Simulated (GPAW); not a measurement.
# Where the electrons go in Ni

Ni, cubic, space group Fm3̄m (No. 225); a = 3.511 Å. The map shows the electron density less that of free, spherical, neutral atoms set at the same places, in a plane through a Ni atom and its nearest neighbour. It comes from a density by PBE in GPAW (a 900 eV cutoff and 24 × 24 × 24 k-points). The run is spin-polarised and started ferromagnetic. Green marks more electrons than in the free atoms, pink fewer; grey discs hide the 0.65 Å about each nucleus in or near the plane.

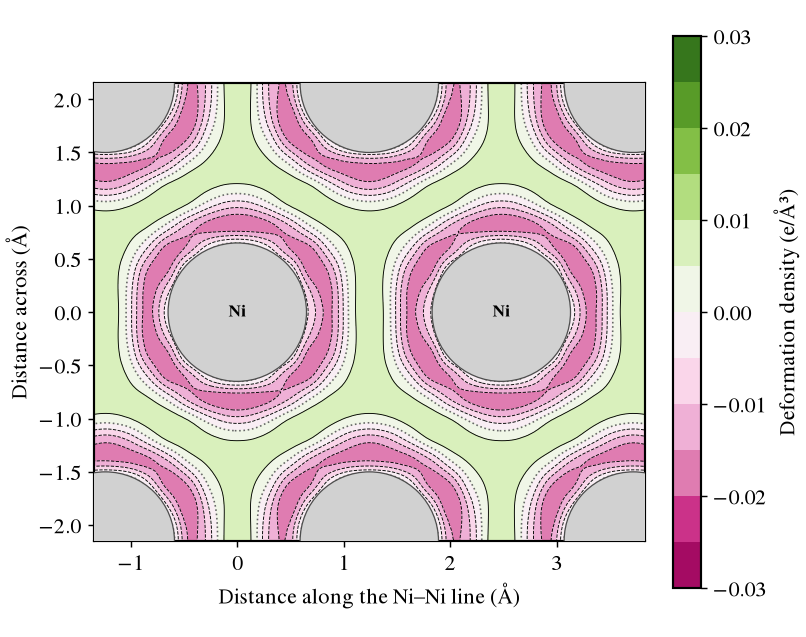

The two atoms are 2.48 Å apart. Halfway between them the deformation density is 0.012 e/Å³. There is no strong ridge between the nuclei, as is usual for metals, whose bonding electrons are spread over the whole crystal. In the whole cell, more than half an ångström from the nuclei, the deformation density runs from −0.066 to 0.198 e/Å³.

Values given without a source come from calculations.

Cost of the run (GPAW, SCF and density, PBE, spin-polarised, Ni, 1 atom, k-mesh 24×24×24, cutoff 900 eV): 49 s of wall time on 4 MPI ranks of Arm Neoverse V1, shared host.
